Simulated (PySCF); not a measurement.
**Property calculation, with input and output: C6H12Cl4Si4 (part 1 of 3)**

C6H12Cl4Si4, SMILES Cl[Si@]12C[Si@]3(Cl)C[Si@](Cl)(C1)C[Si@](Cl)(C2)C3, computed with HF/6-311++G(2d,2p), RHF, dispersion D3(0), sfX2C (PySCF 2.14.0).

The geometry comes from this level: embedded from SMILES, force field.

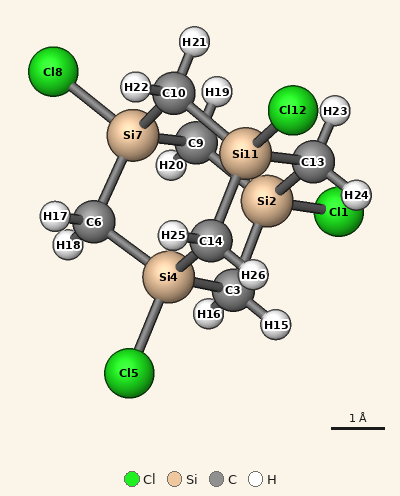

**Figure 1.** The structure (ball-and-stick view, seen at a tilt; atoms are numbered from 1 in the order of the input). Bond lengths as drawn: Cl–Si 2.05 Å, C–H 1.09 Å and C–Si 1.87 Å.

### Input (job.py)
```python
import numpy
from pyscf import gto, scf, lo
from rdkit import Chem
from rdkit.Chem import AllChem

rd = Chem.AddHs(Chem.MolFromSmiles('Cl[Si@]12C[Si@]3(Cl)C[Si@](Cl)(C1)C[Si@](Cl)(C2)C3'))
AllChem.EmbedMolecule(rd, randomSeed=530)
if AllChem.MMFFOptimizeMolecule(rd) < 0:
    AllChem.UFFOptimizeMolecule(rd)
xyz = rd.GetConformer().GetPositions()
geom = [(a.GetSymbol(), tuple(x)) for a, x in zip(rd.GetAtoms(), xyz)]
for s, x in geom:
    print('%-2s %12.6f %12.6f %12.6f' % (s, *x))

mol = gto.M(
    atom=geom,
    basis='6-311++g(2d,2p)',
    verbose=4,
    max_memory=9920,
)

myscf = scf.RHF(mol)
myscf = myscf.sfx2c1e()
myscf = myscf.density_fit(auxbasis='aug-cc-pvtz-jkfit')
myscf.disp = 'd3zero'
myscf.kernel()

etot = myscf.e_tot
print('E(%s) = %.9f' % ('HF', etot))
myscf.analyze()
quad = myscf.quad_moment()
occ = myscf.mo_coeff[:, myscf.mo_occ > 0]
iaos = lo.vec_lowdin(lo.iao.iao(mol, occ), myscf.get_ovlp())
c = iaos.T @ myscf.get_ovlp() @ occ
pop_iao, q_iao = scf.hf.mulliken_pop(lo.iao.reference_mol(mol), (c * myscf.mo_occ[myscf.mo_occ > 0]) @ c.T, numpy.eye(c.shape[0]), verbose=0)
print('IAO charges', numpy.round(q_iao, 4))
```

Launch command:
```bash
OMP_NUM_THREADS=8 python job.py
```

### Output
```
Cl    -2.470107     0.496389    -2.942533
Si    -1.160551     0.233222    -1.382510
C      0.222040     1.473322    -1.599086
Si     1.374053     1.183448    -0.155099
Cl     2.924518     2.518840    -0.330134
C      2.109718    -0.534999    -0.200004
Si     0.654557    -1.697886    -0.037192
Cl     1.393139    -3.613766    -0.079165
C     -0.526235    -1.523221    -1.476469
C     -0.222025    -1.473330     1.599105
Si    -0.868052     0.281192     1.574825
Cl    -1.847549     0.598513     3.351834
C     -2.109701     0.535005     0.199993
C      0.526213     1.523221     1.476470
H     -0.166516     2.496515    -1.588877
H      0.741154     1.316700    -2.549871
H      2.817342    -0.678045     0.622684
H      2.642954    -0.706652    -1.140330
H     -1.349288    -2.240136    -1.395048
H     -0.012661    -1.702229    -2.426313
H     -1.042821    -2.189852     1.703526
H      0.468174    -1.623369     2.435242
H     -2.944633    -0.166473     0.293964
H     -2.515654     1.551201     0.223654
H      1.222000     1.395603     2.311684
H      0.139931     2.546785     1.509650

PySCF version 2.14.0

[INPUT] num. atoms = 26
[INPUT] num. electrons = 172
[INPUT] charge = 0
[INPUT] spin (= nelec alpha-beta = 2S) = 0
[INPUT] symmetry False subgroup None
[INPUT] Mole.unit = angstrom
[INPUT] Symbol           X                Y                Z      unit          X                Y                Z       unit  Magmom
[INPUT]  1 Cl    -2.470106985560   0.496388642088  -2.942532986204 AA   -4.667825701084   0.938038584891  -5.560581456424 Bohr   0.0
[INPUT]  2 Si    -1.160551177449   0.233222277960  -1.382509854817 AA   -2.193123878920   0.440726231492  -2.612564990115 Bohr   0.0
[INPUT]  3 C      0.222040060101   1.473321973958  -1.599086350727 AA    0.419594902272   2.784175024084  -3.021835252403 Bohr   0.0
[INPUT]  4 Si     1.374053441336   1.183447753601  -0.155098882544 AA    2.596584684641   2.236392137038  -0.293094410233 Bohr   0.0
[INPUT]  5 Cl     2.924518388596   2.518840421936  -0.330133605722 AA    5.526538800701   4.759918548942  -0.623862099329 Bohr   0.0
[INPUT]  6 C      2.109717655818  -0.534999468835  -0.200004068315 AA    3.986788569656  -1.011002472885  -0.377952912913 Bohr   0.0
[INPUT]  7 Si     0.654556550853  -1.697885915594  -0.037191575307 AA    1.236932614152  -3.208539371229  -0.070281891471 Bohr   0.0
[INPUT]  8 Cl     1.393138770055  -3.613765652909  -0.079164665969 AA    2.632650728917  -6.829027362357  -0.149599537423 Bohr   0.0
[INPUT]  9 C     -0.526234529523  -1.523220802602  -1.476468569938 AA   -0.994439138087  -2.878470144158  -2.790121228710 Bohr   0.0
[INPUT] 10 C     -0.222025375660  -1.473329503087   1.599104896902 AA   -0.419567152701  -2.784189252076   3.021870299596 Bohr   0.0
[INPUT] 11 Si    -0.868051892521   0.281191848120   1.574825450537 AA   -1.640380338775   0.531375581408   2.975988795510 Bohr   0.0
[INPUT] 12 Cl    -1.847548854659   0.598512761198   3.351833572570 AA   -3.491361337060   1.131025200721   6.334047467279 Bohr   0.0
[INPUT] 13 C     -2.109701179091   0.535005396858   0.199992515639 AA   -3.986757433153   1.011013675226   0.377931081520 Bohr   0.0
[INPUT] 14 C      0.526212656684   1.523221146293   1.476469880677 AA    0.994397804412   2.878470793641   2.790123705648 Bohr   0.0
[INPUT] 15 H     -0.166515527933   2.496515315644  -1.588876988763 AA   -0.314668743281   4.717730212349  -3.002542354385 Bohr   0.0
[INPUT] 16 H      0.741153836432   1.316699609135  -2.549870508193 AA    1.400577767028   2.488201649587  -4.818556913590 Bohr   0.0
[INPUT] 17 H      2.817342148733  -0.678044564477   0.622683654473 AA    5.324005060299  -1.281318527112   1.176701569196 Bohr   0.0
[INPUT] 18 H      2.642954442055  -0.706651852617  -1.140330023934 AA    4.994460055187  -1.335378466862  -2.154911436855 Bohr   0.0
[INPUT] 19 H     -1.349287908312  -2.240135818456  -1.395047742845 AA   -2.549784609898  -4.233243178710  -2.636258164670 Bohr   0.0
[INPUT] 20 H     -0.012660765176  -1.702228559089  -2.426313108512 AA   -0.023925378710  -3.216745778090  -4.585067267529 Bohr   0.0
[INPUT] 21 H     -1.042820604849  -2.189851514540   1.703525733406 AA   -1.970645340218  -4.138219615945   3.219197082285 Bohr   0.0
[INPUT] 22 H      0.468173996643  -1.623369499707   2.435241537539 AA    0.884720632298  -3.067723753419   4.601939553114 Bohr   0.0
[INPUT] 23 H     -2.944633195254  -0.166472691251   0.293963729152 AA   -5.564550276332  -0.314587793683   0.555510938654 Bohr   0.0
[INPUT] 24 H     -2.515654182448   1.551201032377   0.223654054569 AA   -4.753897428944   2.931345115335   0.422644909785 Bohr   0.0
[INPUT] 25 H      1.221999663438   1.395602802751   2.311684240032 AA    2.309244688208   2.637307075875   4.368450100134 Bohr   0.0
[INPUT] 26 H      0.139930567691   2.546784861244   1.509649666290 AA    0.264430449390   4.812725885939   2.852824413329 Bohr   0.0

nuclear repulsion = 2068.87657239925
number of shells = 258
number of NR pGTOs = 828
number of NR cGTOs = 562
basis = 6-311++g(2d,2p)
ecp = {}

******** <class 'pyscf.df.df_jk.DFsfX2C1eRHF'> ********
method = DFsfX2C1eRHF
initial guess = minao
damping factor = 0
level_shift factor = 0
DIIS = <class 'pyscf.scf.diis.CDIIS'>
diis_start_cycle = 1
diis_space = 8
diis_damp = 0
SCF conv_tol = 1e-09
SCF conv_tol_grad = None
SCF max_cycles = 50
direct_scf = False

******** <class 'pyscf.x2c.sfx2c1e.SpinFreeX2CHelper'> ********
approx = 1e
xuncontract = 1
Set gradient conv threshold to 3.16228e-05
Initial guess from minao.
******** <class 'pyscf.df.df.DF'> ********
auxbasis = aug-cc-pvtz-jkfit
Calc dispersion correction with DFTD3.
Parameters: xc=hf, version=d3zero, atm=False
init E= -3239.2661655673
  HOMO = -0.293670157872224  LUMO = 0.0101155942806783  gap/eV = 8.26643
cycle= 1 E= -3235.81745688623  delta_E= 3.45  |g|= 0.697  |ddm|= 8.95
  HOMO = -0.418942258596696  LUMO = 0.002296624884667  gap/eV = 11.46249
cycle= 2 E= -3235.96753569723  delta_E= -0.15  |g|= 0.351  |ddm|= 5.46
  HOMO = -0.398950805030394  LUMO = 0.0306476999132554  gap/eV = 11.68997
cycle= 3 E= -3236.00000958251  delta_E= -0.0325  |g|= 0.107  |ddm|= 2.32
  HOMO = -0.411003352437378  LUMO = 0.0304134042958321  gap/eV = 12.01156
cycle= 4 E= -3236.00427862368  delta_E= -0.00427  |g|= 0.0223  |ddm|= 1.18
  HOMO = -0.409499138354228  LUMO = 0.0304891439814138  gap/eV = 11.97269
cycle= 5 E= -3236.00444918275  delta_E= -0.000171  |g|= 0.00506  |ddm|= 0.297
  HOMO = -0.410243509373274  LUMO = 0.0304389451129196  gap/eV = 11.99158
cycle= 6 E= -3236.00446496039  delta_E= -1.58e-05  |g|= 0.00123  |ddm|= 0.133
  HOMO = -0.410297811702826  LUMO = 0.0304585685322431  gap/eV = 11.99359
cycle= 7 E= -3236.00446613451  delta_E= -1.17e-06  |g|= 0.000256  |ddm|= 0.0283
  HOMO = -0.410301506827272  LUMO = 0.0304614682001686  gap/eV = 11.99377
cycle= 8 E= -3236.0044661918  delta_E= -5.73e-08  |g|= 5.56e-05  |ddm|= 0.00615
  HOMO = -0.410304861109991  LUMO = 0.0304611618192688  gap/eV = 11.99385
cycle= 9 E= -3236.00446619404  delta_E= -2.24e-09  |g|= 1.62e-05  |ddm|= 0.00133
  HOMO = -0.410304038142396  LUMO = 0.0304613074229544  gap/eV = 11.99384
cycle= 10 E= -3236.00446619419  delta_E= -1.49e-10  |g|= 4.22e-06  |ddm|= 0.000375
  HOMO = -0.410304024444282  LUMO = 0.0304612832692448  gap/eV = 11.99383
```

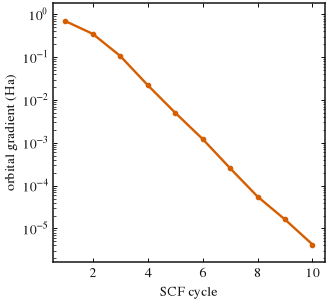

**Figure 2.** Convergence of the self-consistent field: orbital gradient against the SCF cycle. The residual falls at every step.

```
Extra cycle  E= -3236.00446619421  delta_E= -2e-11  |g|= 1.61e-06  |ddm|= 5.27e-05
converged SCF energy = -3236.00446619421
E(HF) = -3236.004466194
**** SCF Summaries ****
Total Energy =                       -3236.004466194206998
Nuclear Repulsion Energy =            2068.876572399248289
One-electron Energy =                -8600.069541618087896
Two-electron Energy =                 3295.232917733892918
Two-electron Coulomb Energy =         3524.045441873744949
DFT Exchange-Correlation Energy =     -228.812524139852030
HOMO-LUMO gap [eV] =                    11.993834932416856
Empirical Dispersion Energy =           -0.044414709259980
**** MO energy ****
MO #1   energy= -105.150452023702  occ= 2
MO #2   energy= -105.150451627928  occ= 2
MO #3   energy= -105.150450987726  occ= 2
MO #4   energy= -105.15044982342   occ= 2
MO #5   energy= -68.9617468183146  occ= 2
MO #6   energy= -68.9617462118643  occ= 2
MO #7   energy= -68.9617456521418  occ= 2
MO #8   energy= -68.9617453670108  occ= 2
MO #9   energy= -11.2298317984527  occ= 2
MO #10  energy= -11.2298310693867  occ= 2
MO #11  energy= -11.2298232763372  occ= 2
MO #12  energy= -11.2298225599315  occ= 2
MO #13  energy= -11.2298221903485  occ= 2
MO #14  energy= -11.2298061261702  occ= 2
MO #15  energy= -10.6175619155855  occ= 2
MO #16  energy= -10.6175614484472  occ= 2
MO #17  energy= -10.6175609267022  occ= 2
MO #18  energy= -10.6175545513094  occ= 2
MO #19  energy= -8.02116493861455  occ= 2
MO #20  energy= -8.02116476749273  occ= 2
MO #21  energy= -8.02116395281856  occ= 2
MO #22  energy= -8.02116380650225  occ= 2
MO #23  energy= -8.01879890340715  occ= 2
MO #24  energy= -8.01879890270699  occ= 2
MO #25  energy= -8.01879872788591  occ= 2
MO #26  energy= -8.01879872722644  occ= 2
MO #27  energy= -8.01879792060654  occ= 2
MO #28  energy= -8.01879791771145  occ= 2
MO #29  energy= -8.01879776448886  occ= 2
MO #30  energy= -8.01879776033922  occ= 2
MO #31  energy= -6.19397771787374  occ= 2
MO #32  energy= -6.19395998153295  occ= 2
MO #33  energy= -6.19395939843378  occ= 2
MO #34  energy= -6.19395899408308  occ= 2
MO #35  energy= -4.27515379939337  occ= 2
MO #36  energy= -4.27507370825098  occ= 2
MO #37  energy= -4.27507312777117  occ= 2
MO #38  energy= -4.27507273600799  occ= 2
MO #39  energy= -4.27307217400288  occ= 2
MO #40  energy= -4.2730721714797   occ= 2
MO #41  energy= -4.27306443675577  occ= 2
MO #42  energy= -4.27306418978333  occ= 2
MO #43  energy= -4.2730639043807   occ= 2
MO #44  energy= -4.27305234922901  occ= 2
MO #45  energy= -4.27305213904902  occ= 2
MO #46  energy= -4.27305188665037  occ= 2
MO #47  energy= -1.11051570809309  occ= 2
MO #48  energy= -1.10239343434338  occ= 2
MO #49  energy= -1.10239310643792  occ= 2
MO #50  energy= -1.10239261080915  occ= 2
MO #51  energy= -1.02666916274068  occ= 2
MO #52  energy= -0.971600472190097 occ= 2
MO #53  energy= -0.971599730069437 occ= 2
MO #54  energy= -0.971598921363285 occ= 2
MO #55  energy= -0.941668607608429 occ= 2
MO #56  energy= -0.941668065200787 occ= 2
MO #57  energy= -0.692022967318971 occ= 2
MO #58  energy= -0.675450247258425 occ= 2
MO #59  energy= -0.675449625351561 occ= 2
MO #60  energy= -0.675449293804241 occ= 2
MO #61  energy= -0.62145211523712  occ= 2
MO #62  energy= -0.621451411514439 occ= 2
MO #63  energy= -0.62145024444531  occ= 2
MO #64  energy= -0.580254815634611 occ= 2
MO #65  energy= -0.580254008081253 occ= 2
MO #66  energy= -0.580252447626156 occ= 2
MO #67  energy= -0.567416896096556 occ= 2
MO #68  energy= -0.540827871701654 occ= 2
MO #69  energy= -0.540827046663935 occ= 2
MO #70  energy= -0.540826790184666 occ= 2
MO #71  energy= -0.509715764370987 occ= 2
MO #72  energy= -0.509715061268825 occ= 2
MO #73  energy= -0.509714660853411 occ= 2
MO #74  energy= -0.495115977838747 occ= 2
MO #75  energy= -0.4951147422165   occ= 2
MO #76  energy= -0.482318794534824 occ= 2
MO #77  energy= -0.482318489496005 occ= 2
MO #78  energy= -0.482318149703142 occ= 2
MO #79  energy= -0.470515618901674 occ= 2
MO #80  energy= -0.470515514224521 occ= 2
MO #81  energy= -0.437989563520455 occ= 2
MO #82  energy= -0.437989131822857 occ= 2
MO #83  energy= -0.437988291790556 occ= 2
MO #84  energy= -0.410305821205243 occ= 2
MO #85  energy= -0.410304829420542 occ= 2
MO #86  energy= -0.410304024444282 occ= 2
MO #87  energy= 0.0304612832692448 occ= 0
MO #88  energy= 0.0450952889380033 occ= 0
MO #89  energy= 0.0450953594479668 occ= 0
MO #90  energy= 0.0450954867255336 occ= 0
MO #91  energy= 0.067193190443003  occ= 0
MO #92  energy= 0.067193264108928  occ= 0
MO #93  energy= 0.0671933721291102 occ= 0
MO #94  energy= 0.0692303895377875 occ= 0
MO #95  energy= 0.0692305469436389 occ= 0
MO #96  energy= 0.0727715788052757 occ= 0
MO #97  energy= 0.0926308005540772 occ= 0
MO #98  energy= 0.0926309044153482 occ= 0
MO #99  energy= 0.0926310104179432 occ= 0
MO #100 energy= 0.0941970199265222 occ= 0
MO #101 energy= 0.0941970710533429 occ= 0
MO #102 energy= 0.0941973001058522 occ= 0
MO #103 energy= 0.103943931242298  occ= 0
MO #104 energy= 0.122503195377291  occ= 0
MO #105 energy= 0.135370297820379  occ= 0
MO #106 energy= 0.135370655211491  occ= 0
MO #107 energy= 0.13537145154878   occ= 0
MO #108 energy= 0.143839130516719  occ= 0
MO #109 energy= 0.143839250516988  occ= 0
MO #110 energy= 0.14444479115225   occ= 0
MO #111 energy= 0.144445053738481  occ= 0
MO #112 energy= 0.144445192938992  occ= 0
MO #113 energy= 0.160649200770056  occ= 0
MO #114 energy= 0.160649413418857  occ= 0
MO #115 energy= 0.160649611089431  occ= 0
MO #116 energy= 0.17523868893854   occ= 0
MO #117 energy= 0.175238931550121  occ= 0
MO #118 energy= 0.175410139509552  occ= 0
MO #119 energy= 0.183916730884424  occ= 0
MO #120 energy= 0.183917118325741  occ= 0
MO #121 energy= 0.183917378546407  occ= 0
MO #122 energy= 0.192142184533269  occ= 0
MO #123 energy= 0.192142975090875  occ= 0
MO #124 energy= 0.192144147350093  occ= 0
MO #125 energy= 0.200116897804418  occ= 0
MO #126 energy= 0.200117542899825  occ= 0
MO #127 energy= 0.200118322094129  occ= 0
MO #128 energy= 0.201508832553566  occ= 0
MO #129 energy= 0.201509461281638  occ= 0
MO #130 energy= 0.201510189445928  occ= 0
MO #131 energy= 0.214247828019308  occ= 0
MO #132 energy= 0.214247996017822  occ= 0
MO #133 energy= 0.22168668955757   occ= 0
MO #134 energy= 0.221686842864842  occ= 0
MO #135 energy= 0.221687064217474  occ= 0
MO #136 energy= 0.22670809853427   occ= 0
MO #137 energy= 0.226708405251676  occ= 0
MO #138 energy= 0.226709076319899  occ= 0
MO #139 energy= 0.22941260519683   occ= 0
MO #140 energy= 0.233855961801785  occ= 0
MO #141 energy= 0.233856211205743  occ= 0
MO #142 energy= 0.233856623168209  occ= 0
MO #143 energy= 0.239227417682088  occ= 0
MO #144 energy= 0.239227528031861  occ= 0
MO #145 energy= 0.244002433708689  occ= 0
MO #146 energy= 0.245991116167676  occ= 0
MO #147 energy= 0.245991273540034  occ= 0
MO #148 energy= 0.245991668735375  occ= 0
MO #149 energy= 0.247823930385674  occ= 0
MO #150 energy= 0.247823968833873  occ= 0
MO #151 energy= 0.247824609613969  occ= 0
MO #152 energy= 0.267316467214368  occ= 0
MO #153 energy= 0.267318181551118  occ= 0
MO #154 energy= 0.267320921974754  occ= 0
MO #155 energy= 0.278176868317664  occ= 0
MO #156 energy= 0.278176981724134  occ= 0
MO #157 energy= 0.286017774049022  occ= 0
MO #158 energy= 0.286019711331209  occ= 0
MO #159 energy= 0.286020802291715  occ= 0
MO #160 energy= 0.29355561295138   occ= 0
MO #161 energy= 0.3276512096605    occ= 0
MO #162 energy= 0.327651692574694  occ= 0
MO #163 energy= 0.327652859002391  occ= 0
MO #164 energy= 0.342117972898901  occ= 0
MO #165 energy= 0.342463019539828  occ= 0
MO #166 energy= 0.342463370097923  occ= 0
MO #167 energy= 0.342464278738642  occ= 0
MO #168 energy= 0.35108787764243   occ= 0
MO #169 energy= 0.351089788501549  occ= 0
MO #170 energy= 0.351090920751877  occ= 0
MO #171 energy= 0.362680547292957  occ= 0
MO #172 energy= 0.362681768832678  occ= 0
MO #173 energy= 0.366042277262735  occ= 0
MO #174 energy= 0.366042664663133  occ= 0
MO #175 energy= 0.366043999994644  occ= 0
MO #176 energy= 0.402842803028716  occ= 0
MO #177 energy= 0.402843267476     occ= 0
MO #178 energy= 0.402843898894557  occ= 0
MO #179 energy= 0.448329493292705  occ= 0
MO #180 energy= 0.448329979967875  occ= 0
MO #181 energy= 0.448330245188246  occ= 0
MO #182 energy= 0.450256827083291  occ= 0
MO #183 energy= 0.450257950574301  occ= 0
MO #184 energy= 0.450258400758121  occ= 0
MO #185 energy= 0.467052298695659  occ= 0
MO #186 energy= 0.490114165581917  occ= 0
MO #187 energy= 0.490115250150166  occ= 0
MO #188 energy= 0.490315379598106  occ= 0
MO #189 energy= 0.490315986848815  occ= 0
MO #190 energy= 0.490317750104766  occ= 0
MO #191 energy= 0.491999435516956  occ= 0
MO #192 energy= 0.512071643039145  occ= 0
MO #193 energy= 0.512072339602379  occ= 0
MO #194 energy= 0.512073988994094  occ= 0
MO #195 energy= 0.541444222960324  occ= 0
MO #196 energy= 0.541444434221936  occ= 0
MO #197 energy= 0.553224165878125  occ= 0
MO #198 energy= 0.553225664837611  occ= 0
MO #199 energy= 0.553226110606738  occ= 0
MO #200 energy= 0.567285254334774  occ= 0
MO #201 energy= 0.567285804914666  occ= 0
MO #202 energy= 0.567286568341263  occ= 0
MO #203 energy= 0.619604121324338  occ= 0
MO #204 energy= 0.619604260220381  occ= 0
MO #205 energy= 0.619605016633645  occ= 0
MO #206 energy= 0.633487331585709  occ= 0
MO #207 energy= 0.633488064842051  occ= 0
MO #208 energy= 0.643328508613781  occ= 0
MO #209 energy= 0.649739546882617  occ= 0
MO #210 energy= 0.649739907020368  occ= 0
MO #211 energy= 0.649740216964678  occ= 0
MO #212 energy= 0.664073324133712  occ= 0
MO #213 energy= 0.66407471665098   occ= 0
MO #214 energy= 0.664075751097037  occ= 0
MO #215 energy= 0.677703257576231  occ= 0
MO #216 energy= 0.677703833113346  occ= 0
MO #217 energy= 0.68728557082146   occ= 0
MO #218 energy= 0.687286228256649  occ= 0
MO #219 energy= 0.687286728261846  occ= 0
MO #220 energy= 0.702462608053623  occ= 0
MO #221 energy= 0.702463283321507  occ= 0
MO #222 energy= 0.702463399223126  occ= 0
MO #223 energy= 0.713832411911568  occ= 0
MO #224 energy= 0.713833717260069  occ= 0
MO #225 energy= 0.713834243840461  occ= 0
MO #226 energy= 0.714539599021235  occ= 0
MO #227 energy= 0.714539967527601  occ= 0
```

The PySCF run behind this (26 atoms in its input) took 40 s (wall time) on 8 threads of AMD EPYC 7R43 (Zen 3). The host was shared with other jobs.
